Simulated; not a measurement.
# Cobalt, dhcp under BLYP: from relaxation to bulk modulus, part 2 of 2

The plan for cobalt in the dhcp structure: relax it, solve it on a dense k-mesh, then scale the cell to 7 volumes from 88 to 112 % of the relaxed one and try a fit of the equation of state. Spin polarisation is left out, though the real metal is magnetic, so this state lies above the ground state. The k-meshes are 14×14×4 for the relaxation; 19×19×5 for the dense run; 16×16×5 for the volumes.

DFT, BLYP, plane waves (420 eV) with PAW, scalar-relativistic.

**5. Volume × 0.92**

The input, input.yaml:

```yaml
crystal:
  lattice:
    - [2.417127173, 0.0, 0.0]
    - [-1.2085635865, 2.093293536, 0.0]
    - [0.0, 0.0, 7.867532457]
  atoms:
    - { symbol: Co, position: [1.0, 1.0, 0.0] }
    - { symbol: Co, position: [1.0, 1.0, 0.5] }
    - { symbol: Co, position: [0.3333333333, 0.6666666667, 0.25] }
    - { symbol: Co, position: [0.6666666667, 0.3333333333, 0.75] }
hamiltonian:
  xc: blyp
  pseudopotentials:
    kind: paw
    paw:
      Co: "pseudopotentials/Co.paw"
basis:
  ecutwfc: 420
  fft_grid_basis: typed
kpoints:
  mp_grid: { grid: [16, 16, 5], shift: [0, 0, 0] }
magnetization:
  spin_polarized: false
scf:
  occupations: { method: fermi_dirac, width: 0.1 }
  lower_state_search: "off"
output:
  stress: true
```

What it wrote, cut to the lines that bear on the results:

```text
Warning: RAYON_NUM_THREADS=2 ignored (pool sized by the plan → 2); use --threads N
[...]
Pseudopotentials: kind: paw
Pseudopotential: Co, paw, valence charge 17, recommended cutoff 420 eV (normal), <dir>
Functional definition: BLYP
[...]
Crystal: 4 atoms, lattice volume = 39.808 Å³
Basis set: ecut = 420 eV, 741 PW (Γ), exchange–correlation on 36×36×108 points (8 copies of the dense FFT grid, shifted against one another)
Bands: 41, of which v1, the nominal top of the filled ones, is band 34 counted from 1 (33 counted from 0)
Symmetry: 24 space group operations
Space group: P63/mmc (ITA 194), of the structure as read, at distance tolerance 3.4e-5 Å
k-points: 90 of 1280
[...]
SCF iter   1: F=—  HF=-20536.161510 eV  |F-HF|=—  |Δ(HF+E_count)|=         —  Δρ=3.74e-2  dr2=3.43e-1  ethr=1.77e-3  ⟨swp⟩=5.2  Hψ=11051  notcnv=0  defer=6
[...]
SCF iter   7: F=-20536.108817 eV  HF=-20536.108817 eV  |F-HF|=2.86e-8  |Δ(HF+E_count)|=   1.87e-7  Δρ=1.33e-5  dr2=3.13e-8  ethr=1.47e-10  ⟨swp⟩=4.9  Hψ=15561  notcnv=0
[...]
SCF converged after 7 iterations
Free energy (F): -20536.108817 eV
[...]
E sigma→0 (E₀):  -20535.959283 eV
Entropy (-TS):   -0.299068 eV (-74.767 meV/atom)
Fermi energy:    21.113426 eV
[...]
--- Stress (GPa, compression-positive) ---
       22.141084       0.000000       0.000000
        0.000000      22.141084       0.000000
        0.000000       0.000000      22.441601
  P = ⅓ Tr σ = 22.2413 GPa (222.413 kbar)
```

Run time: 3.6 s. Hardware: 2 threads of an Arm CPU, shared host; peak memory 0.38 GiB.

**6. Volume × 0.96**

input.yaml, as its differences from that of step 5:

```diff
@@ -2,5 +2,5 @@
   lattice:
-    - [2.417127173, 0.0, 0.0]
-    - [-1.2085635865, 2.093293536, 0.0]
-    - [0.0, 0.0, 7.867532457]
+    - [2.4516622271, 0.0, 0.0]
+    - [-1.2258311136, 2.1232017701, 0.0]
+    - [0.0, 0.0, 7.9799409648]
   atoms:
@@ -28 +28,5 @@
   stress: true
+  write_density: true
+  write_potential: true
+  elf: true
+  volumetric_format: npy
```

What it wrote, cut to the lines that bear on the results:

```text
Warning: RAYON_NUM_THREADS=2 ignored (pool sized by the plan → 2); use --threads N
[...]
[... 3 set-up lines as earlier in the session ...]
[...]
Crystal: 4 atoms, lattice volume = 41.539 Å³
Basis set: ecut = 420 eV, 777 PW (Γ), exchange–correlation on 36×36×108 points (8 copies of the dense FFT grid, shifted against one another)
Bands: 41, of which v1, the nominal top of the filled ones, is band 34 counted from 1 (33 counted from 0)
[... 2 set-up lines as earlier in the session ...]
k-points: 90 of 1280
[...]
SCF iter   1: F=—  HF=-20536.334377 eV  |F-HF|=—  |Δ(HF+E_count)|=         —  Δρ=3.71e-2  dr2=3.56e-1  ethr=1.77e-3  ⟨swp⟩=5.2  Hψ=11021  notcnv=0  defer=4
[...]
SCF iter   8: F=-20536.279329 eV  HF=-20536.279329 eV  |F-HF|=9.06e-9  |Δ(HF+E_count)|=   1.93e-7  Δρ=1.90e-5  dr2=9.86e-8  ethr=1.47e-10  ⟨swp⟩=7.2  Hψ=25449  notcnv=0
[...]
SCF converged after 8 iterations
Free energy (F): -20536.279329 eV
[...]
E sigma→0 (E₀):  -20536.120232 eV
Entropy (-TS):   -0.318193 eV (-79.548 meV/atom)
Fermi energy:    20.055364 eV
[...]
--- Stress (GPa, compression-positive) ---
        9.752327      -0.000000       0.000000
        0.000000       9.752327       0.000000
        0.000000       0.000000       9.923246
  P = ⅓ Tr σ = 9.8093 GPa (98.093 kbar)
--- Band table (eV; the first three rows and the last of 90) ---
[...]
```

It took 5.8 s on 2 threads of an Arm CPU, shared host; peak memory 0.4 GiB.

**7. Volume × 1.0**

input.yaml, as its differences from that of step 6:

```diff
@@ -2,5 +2,5 @@
   lattice:
-    - [2.4516622271, 0.0, 0.0]
-    - [-1.2258311136, 2.1232017701, 0.0]
-    - [0.0, 0.0, 7.9799409648]
+    - [2.485250815, 0.0, 0.0]
+    - [-1.2426254075, 2.1522903405, 0.0]
+    - [0.0, 0.0, 8.0892688101]
   atoms:
@@ -28,5 +28 @@
   stress: true
-  write_density: true
-  write_potential: true
-  elf: true
-  volumetric_format: npy
```

What it wrote, cut to the lines that bear on the results:

```text
Warning: RAYON_NUM_THREADS=2 ignored (pool sized by the plan → 2); use --threads N
[...]
[... 3 set-up lines as earlier in the session ...]
[...]
Crystal: 4 atoms, lattice volume = 43.269 Å³
Basis set: ecut = 420 eV, 813 PW (Γ), exchange–correlation on 36×36×120 points (8 copies of the dense FFT grid, shifted against one another)
Bands: 41, of which v1, the nominal top of the filled ones, is band 34 counted from 1 (33 counted from 0)
[... 2 set-up lines as earlier in the session ...]
k-points: 90 of 1280
[...]
SCF iter   1: F=—  HF=-20536.386222 eV  |F-HF|=—  |Δ(HF+E_count)|=         —  Δρ=3.64e-2  dr2=3.61e-1  ethr=1.77e-3  ⟨swp⟩=4.9  Hψ=11003  notcnv=0  defer=5
[...]
SCF iter   9: F=-20536.330050 eV  HF=-20536.330050 eV  |F-HF|=5.40e-9  |Δ(HF+E_count)|=   3.12e-8  Δρ=6.11e-6  dr2=1.09e-8  ethr=1.47e-10  ⟨swp⟩=4.0  Hψ=11075  notcnv=0
[...]
SCF converged after 9 iterations
Free energy (F): -20536.330050 eV
[...]
E sigma→0 (E₀):  -20536.161313 eV
Entropy (-TS):   -0.337474 eV (-84.369 meV/atom)
Fermi energy:    19.081340 eV
[...]
--- Stress (GPa, compression-positive) ---
       -0.055398       0.000000      -0.000000
        0.000000      -0.055398      -0.000000
       -0.000000      -0.000000       0.007294
  P = ⅓ Tr σ = -0.0345 GPa (-0.345 kbar)
```

Wall time 4.7 s (2 threads of an Arm CPU, shared host); peak memory 0.39 GiB.

**8. Volume × 1.04**

input.yaml, as its differences from that of step 7:

```diff
@@ -2,5 +2,5 @@
   lattice:
-    - [2.485250815, 0.0, 0.0]
-    - [-1.2426254075, 2.1522903405, 0.0]
-    - [0.0, 0.0, 8.0892688101]
+    - [2.5179552341, 0.0, 0.0]
+    - [-1.2589776171, 2.1806131983, 0.0]
+    - [0.0, 0.0, 8.195718765]
   atoms:
```

What it wrote, cut to the lines that bear on the results:

```text
Warning: RAYON_NUM_THREADS=2 ignored (pool sized by the plan → 2); use --threads N
[...]
[... 3 set-up lines as earlier in the session ...]
[...]
Crystal: 4 atoms, lattice volume = 45.000 Å³
Basis set: ecut = 420 eV, 885 PW (Γ), exchange–correlation on 36×36×120 points (8 copies of the dense FFT grid, shifted against one another)
Bands: 41, of which v1, the nominal top of the filled ones, is band 34 counted from 1 (33 counted from 0)
[... 1 set-up line as earlier in the session ...]
Space group: P63/mmc (ITA 194), of the structure as read, at distance tolerance 3.6e-5 Å
k-points: 90 of 1280
[...]
SCF iter   1: F=—  HF=-20536.342106 eV  |F-HF|=—  |Δ(HF+E_count)|=         —  Δρ=3.55e-2  dr2=3.59e-1  ethr=1.77e-3  ⟨swp⟩=4.9  Hψ=10982  notcnv=0  defer=4
[...]
SCF iter   9: F=-20536.285901 eV  HF=-20536.285901 eV  |F-HF|=2.79e-9  |Δ(HF+E_count)|=   2.99e-8  Δρ=5.34e-6  dr2=8.42e-9  ethr=1.47e-10  ⟨swp⟩=4.0  Hψ=11053  notcnv=0
[...]
SCF converged after 9 iterations
Free energy (F): -20536.285901 eV
[...]
E sigma→0 (E₀):  -20536.107473 eV
Entropy (-TS):   -0.356856 eV (-89.214 meV/atom)
Fermi energy:    18.182029 eV
[...]
--- Stress (GPa, compression-positive) ---
       -7.818584       0.000000      -0.000000
        0.000000      -7.818584       0.000000
       -0.000000       0.000000      -7.845612
  P = ⅓ Tr σ = -7.8276 GPa (-78.276 kbar)
```

It took 4.7 s on 2 threads of an Arm CPU, shared host; peak memory 0.4 GiB.

**9. Volume × 1.08**

input.yaml, as its differences from that of step 8:

```diff
@@ -2,5 +2,5 @@
   lattice:
-    - [2.5179552341, 0.0, 0.0]
-    - [-1.2589776171, 2.1806131983, 0.0]
-    - [0.0, 0.0, 8.195718765]
+    - [2.5498314691, 0.0, 0.0]
+    - [-1.2749157346, 2.2082188276, 0.0]
+    - [0.0, 0.0, 8.2994730549]
   atoms:
```

What it wrote, cut to the lines that bear on the results:

```text
Warning: RAYON_NUM_THREADS=2 ignored (pool sized by the plan → 2); use --threads N
[...]
[... 3 set-up lines as earlier in the session ...]
[...]
Crystal: 4 atoms, lattice volume = 46.731 Å³
Basis set: ecut = 420 eV, 921 PW (Γ), exchange–correlation on 36×36×120 points (8 copies of the dense FFT grid, shifted against one another)
Bands: 41, of which v1, the nominal top of the filled ones, is band 34 counted from 1 (33 counted from 0)
[... 2 set-up lines as earlier in the session ...]
k-points: 90 of 1280
[...]
SCF iter   1: F=—  HF=-20536.222392 eV  |F-HF|=—  |Δ(HF+E_count)|=         —  Δρ=3.46e-2  dr2=3.56e-1  ethr=1.77e-3  ⟨swp⟩=4.9  Hψ=10996  notcnv=0  defer=4
[...]
SCF iter   8: F=-20536.166775 eV  HF=-20536.166775 eV  |F-HF|=7.47e-9  |Δ(HF+E_count)|=   5.13e-7  Δρ=1.84e-5  dr2=9.59e-8  ethr=1.47e-10  ⟨swp⟩=4.0  Hψ=12374  notcnv=0
[...]
SCF converged after 8 iterations
Free energy (F): -20536.166775 eV
[...]
E sigma→0 (E₀):  -20535.978630 eV
Entropy (-TS):   -0.376290 eV (-94.072 meV/atom)
Fermi energy:    17.349394 eV
[...]
--- Stress (GPa, compression-positive) ---
      -13.951170       0.000000      -0.000000
        0.000000     -13.951170       0.000000
       -0.000000       0.000000     -14.054473
  P = ⅓ Tr σ = -13.9856 GPa (-139.856 kbar)
```

Wall time 4.9 s (2 threads of an Arm CPU, shared host); peak memory 0.4 GiB.

**10. Volume × 1.12**

input.yaml, as its differences from that of step 9:

```diff
@@ -2,5 +2,5 @@
   lattice:
-    - [2.5498314691, 0.0, 0.0]
-    - [-1.2749157346, 2.2082188276, 0.0]
-    - [0.0, 0.0, 8.2994730549]
+    - [2.5809300397, 0.0, 0.0]
+    - [-1.2904650199, 2.2351509798, 0.0]
+    - [0.0, 0.0, 8.400696117]
   atoms:
```

What it wrote, cut to the lines that bear on the results:

```text
Warning: RAYON_NUM_THREADS=2 ignored (pool sized by the plan → 2); use --threads N
[...]
[... 3 set-up lines as earlier in the session ...]
[...]
Crystal: 4 atoms, lattice volume = 48.462 Å³
Basis set: ecut = 420 eV, 959 PW (Γ), exchange–correlation on 36×36×120 points (8 copies of the dense FFT grid, shifted against one another)
Bands: 41, of which v1, the nominal top of the filled ones, is band 34 counted from 1 (33 counted from 0)
[... 2 set-up lines as earlier in the session ...]
k-points: 90 of 1280
[...]
SCF iter   1: F=—  HF=-20536.043133 eV  |F-HF|=—  |Δ(HF+E_count)|=         —  Δρ=3.37e-2  dr2=3.54e-1  ethr=1.77e-3  ⟨swp⟩=4.9  Hψ=10983  notcnv=0  defer=3
[...]
SCF iter   8: F=-20535.988464 eV  HF=-20535.988464 eV  |F-HF|=1.95e-8  |Δ(HF+E_count)|=   5.74e-7  Δρ=1.95e-5  dr2=9.74e-8  ethr=1.47e-10  ⟨swp⟩=4.3  Hψ=13312  notcnv=0
[...]
SCF converged after 8 iterations
Free energy (F): -20535.988464 eV
[...]
E sigma→0 (E₀):  -20535.790598 eV
Entropy (-TS):   -0.395732 eV (-98.933 meV/atom)
Fermi energy:    16.576372 eV
[...]
--- Stress (GPa, compression-positive) ---
      -18.775289       0.000000       0.000000
        0.000000     -18.775289       0.000000
        0.000000       0.000000     -18.943724
  P = ⅓ Tr σ = -18.8314 GPa (-188.314 kbar)
```

Run time: 4.9 s. Hardware: 2 threads of an Arm CPU, shared host; peak memory 0.4 GiB.

**11. Fitting the volumes**

The cell was scaled evenly, with its shape and the fractional positions fixed.

```csv
V (Å³/atom),E − E₀ (meV/atom),P from the stress (GPa),P from the fit (GPa)
9.519,128.7,37.95,37.12
9.952,50.6,22.24,21.35
10.385,10.4,9.81,8.91
10.817,0.1,-0.03,-0.93
11.250,13.6,-7.83,-8.72
11.683,45.8,-13.99,-14.88
12.115,92.8,-18.83,-19.76
```

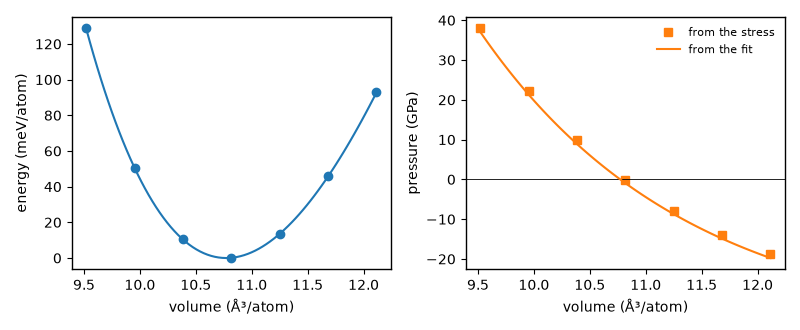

Energy and pressure against volume; the lines are the Birch-Murnaghan fit.

Fit (Birch-Murnaghan, third order): V₀ = 10.772 Å³/atom, B₀ = 223 GPa, B₀′ = 4.8, largest residual 0.03 meV/atom.

The fit is made to E(σ → 0), while the stress belongs to the free energy F; that is one source of the offset between the two pressures.

**12. Outcome**

This closing draws on all 2 parts.

| quantity | value |
| --- | --- |
| space group (spins left aside) | P6_3/mmc (No. 194) |
| conventional cell | a = 2.485 Å, c = 8.089 Å (c/a = 3.255) |
| volume | 10.817 Å³/atom |
| shortest distance | 2.480 Å |
| gap on the mesh | none (levels filled in part) |
| relative to hcp, ferromagnetic | +220 meV/atom |
| V₀, B₀, B₀′ | 10.772 Å³/atom, 223 GPa, 4.8 |

What this shows: The relaxation shrank the cell by 2.3 % in volume. It lies 220 meV/atom above the element's reference form at the same level (hcp, ferromagnetic, from a run of its own); part of this is magnetic energy, as this run has no moments. Levels at the Fermi energy are filled in part, as in a metal. The fitted modulus is 223 GPa; letting shape and positions relax at each volume could only lower it. Relaxation kept the symmetry; phonons were not checked.
